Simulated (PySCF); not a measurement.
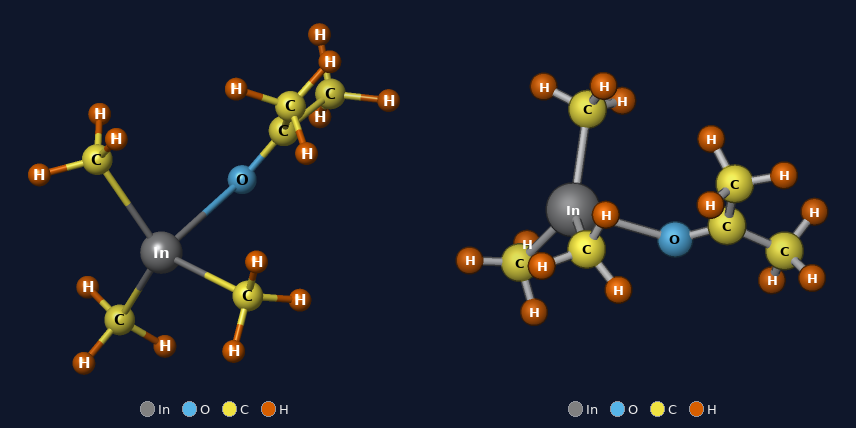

Both panels show the same species.

The geometry was computed by an optimisation with PBE0-D3(BJ)/def2-SVP. No frequency run is at hand to confirm it as a minimum.

Description:

Formula C₆H₁₅InO. Coordination, clear cases only: 1 O bent; 1 C trigonal planar; 5 C tetrahedral.

The PBE0-D3(BJ)/def2-SVP geometry optimisation behind this (23 atoms in its input) took 2.6 min on one thread of Intel Xeon 6975P-C, with a peak memory of 0.99 GiB. The host was shared with other jobs.
